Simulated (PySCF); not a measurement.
# Excited-state calculation, with input and output: Al₁₂N₁₂H₁₂

The run: excited-state calculation of Al₁₂N₁₂H₁₂ ((6,0) AlN nanotube piece). Method and program: TDA B3LYP/def2-SVP, vertical, gas phase, core orbitals frozen in the response, virtual orbitals cut by energy (PySCF 2.14.0).

Some settings of this run were made unusual or wrong on purpose. The geometry comes from this level: GFN2-xTB.

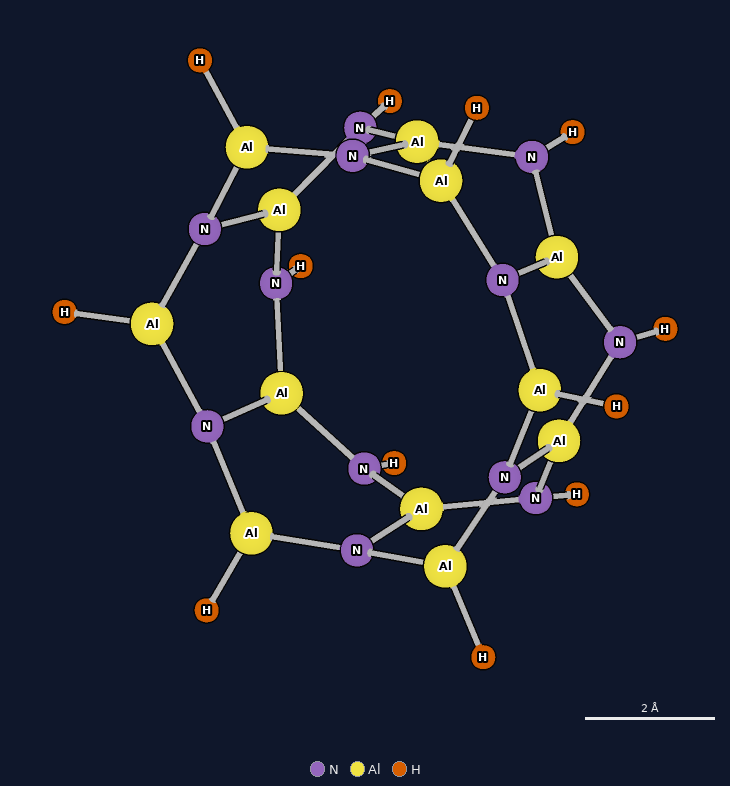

Figure 1. The structure as given in the input (ball-and-stick view, seen at a tilt). Sticks mark near contacts. Bond lengths as drawn: Al–H 1.54 Å, Al–N 1.81 to 1.84 Å and H–N 1.02 Å.

### Input file
```
{"job": {"kind": "uv", "basis": "def2-SVP", "grid": 0, "kgrid": 0, "vcut": 2.5, "nstates": 10, "ntriplets": 2, "tda": true, "delta": ["ip_vertical"], "pop": false, "xc": "B3LYP", "scf": {"guess": "random", "max_cycle": 59}}, "charge": 0, "multiplicity": 1}
N      2.766431     1.599004     1.248192
Al     2.577613     1.492443    -0.577247
N      1.598342     2.768408    -1.399069
N      0.001403     3.193925     1.246062
Al     0.002469     2.977953    -0.579421
N     -1.592870     2.762306    -1.399543
N     -2.766096     1.596280     1.245795
Al    -2.574897     1.486476    -0.579352
N     -3.185866    -0.003246    -1.398180
N     -2.767870    -1.598128     1.248646
Al    -2.576349    -1.490966    -0.576298
N     -1.600604    -2.768860    -1.398526
N     -0.000621    -3.192590     1.245857
Al    -0.003717    -2.975077    -0.580254
N      1.591908    -2.759615    -1.400143
N      2.763542    -1.598471     1.245190
Al     2.574436    -1.484957    -0.580019
N      3.189179     0.003671    -1.397221
Al     3.604048    -0.000670     1.490546
Al     1.803009     3.123869     1.502146
Al    -1.801890     3.122763     1.490981
Al    -3.609117    -0.000344     1.492957
Al    -1.803017    -3.123198     1.498600
Al     1.803678    -3.127941     1.486253
H      1.695372     2.932725    -2.396381
H     -1.688784     2.938362    -2.395130
H     -3.384470    -0.004530    -2.393876
H     -1.700474    -2.936241    -2.394981
H      1.691275    -2.932938    -2.395755
H      3.390900     0.012668    -2.392276
H      5.137173     0.004999     1.617923
H      2.563814     4.450235     1.660637
H     -2.564936     4.451573     1.620089
H     -5.140635     0.004729     1.635708
H     -2.570060    -4.448808     1.644671
H      2.571332    -4.454058     1.617495
```

The first line tells a small driver script what to run in PySCF; the rest is the geometry in Å.

Machine: 2 CPU threads, shared host.

Launch command:
```bash
OMP_NUM_THREADS=2 python <driver script> task.json out
```

### Log
```
start from random orthonormal orbitals
final grid: 37633 points
cycle   1  E = -3436.5231391046  dE = -1.938e+03  |g| = 1.623e+01  |ddm| = 6.782e+02
cycle   2  E = -2994.7829732178  dE =  4.417e+02  |g| = 3.176e+01  |ddm| = 1.648e+02
cycle   3  E = -3478.0530995737  dE = -4.833e+02  |g| = 1.155e+01  |ddm| = 1.556e+02
cycle   4  E = -3462.2096485699  dE =  1.584e+01  |g| = 1.609e+01  |ddm| = 8.624e+01
cycle   5  E = -3549.3562841199  dE = -8.715e+01  |g| = 6.510e+00  |ddm| = 4.064e+01
cycle   6  E = -3449.0629168129  dE =  1.003e+02  |g| = 1.231e+01  |ddm| = 4.614e+01
cycle   7  E = -3523.7323623927  dE = -7.467e+01  |g| = 8.523e+00  |ddm| = 4.646e+01
cycle   8  E = -3545.4575801138  dE = -2.173e+01  |g| = 6.890e+00  |ddm| = 1.982e+01
cycle   9  E = -3571.7139433703  dE = -2.626e+01  |g| = 1.907e+00  |ddm| = 1.212e+01
cycle  10  E = -3570.7221415986  dE =  9.918e-01  |g| = 2.531e+00  |ddm| = 4.901e+00
cycle  11  E = -3572.5649349022  dE = -1.843e+00  |g| = 7.247e-01  |ddm| = 3.968e+00
cycle  12  E = -3572.6635461033  dE = -9.861e-02  |g| = 4.271e-01  |ddm| = 1.173e+00
cycle  13  E = -3572.6988405951  dE = -3.529e-02  |g| = 1.993e-01  |ddm| = 5.671e-01
cycle  14  E = -3572.7083391307  dE = -9.499e-03  |g| = 5.800e-02  |ddm| = 2.346e-01
cycle  15  E = -3572.7090853409  dE = -7.462e-04  |g| = 3.735e-02  |ddm| = 9.927e-02
cycle  16  E = -3572.7093722607  dE = -2.869e-04  |g| = 1.792e-02  |ddm| = 5.377e-02
cycle  17  E = -3572.7094494119  dE = -7.715e-05  |g| = 5.513e-03  |ddm| = 2.169e-02
cycle  18  E = -3572.7094534633  dE = -4.051e-06  |g| = 3.792e-03  |ddm| = 9.433e-03
cycle  19  E = -3572.7094528786  dE =  5.847e-07  |g| = 1.129e-03  |ddm| = 5.470e-03
cycle  20  E = -3572.7094562207  dE = -3.342e-06  |g| = 6.112e-04  |ddm| = 2.082e-03
cycle  21  E = -3572.7094526864  dE =  3.534e-06  |g| = 2.805e-04  |ddm| = 9.702e-04
cycle  22  E = -3572.7094571991  dE = -4.513e-06  |g| = 1.108e-04  |ddm| = 3.677e-04
cycle  23  E = -3572.7094554784  dE =  1.721e-06  |g| = 1.554e-05  |ddm| = 1.384e-04
converged SCF energy = -3572.7094554784
Vertical ionisation energy (delta-SCF) = 7.7024 eV   <S^2> = 0.759

Static polarisability (au): isotropic 313.665, principal 269.726 335.581 335.689

Singlet excitations
state   eV       nm        f      main configurations
  1   4.0666    304.9   0.00000   H->L 0.96
  2   4.0690    304.7   0.00000   H-1->L 0.96
  3   4.1362    299.8   0.00000   H-2->L 0.97
  4   4.4502    278.6   0.03812   H-3->L 0.94
  5   4.4538    278.4   0.03792   H-4->L 0.94
  6   4.6554    266.3   0.00000   H-5->L 0.95
  7   4.7669    260.1   0.00002   H-2->L+1 0.62, H-1->L+5 0.17, H->L+6 0.17
  8   4.7806    259.3   0.00263   H->L+1 0.71, H-2->L+6 0.15
  9   4.7815    259.3   0.00277   H-1->L+1 0.71, H-2->L+5 0.16
 10   4.9498    250.5   0.00000   H-6->L 0.47, H->L+2 0.22

Triplet excitations (Tamm-Dancoff, eV): 3.8741 3.8760
```

### Outcome

- outcome: converged
- total energy: −3572.709455 hartree
- HOMO: −6.46 eV
- LUMO: −1.71 eV
- dipole moment: 6.22 D
- mean polarisability: 313.67 a.u.
- vertical ionisation energy: 7.70 eV
- lowest singlet excitation: 4.07 eV
- wall time: 3.5 min (CPU time 6.8 min)
- peak memory: 1.6 GiB

Some settings of this run were drawn to be unusual or wrong; see grid = 0. It converged; results that depend on the unusual settings are not reference values.

Hardware: 2 threads of Arm Neoverse V2. The machine was shared with other jobs.
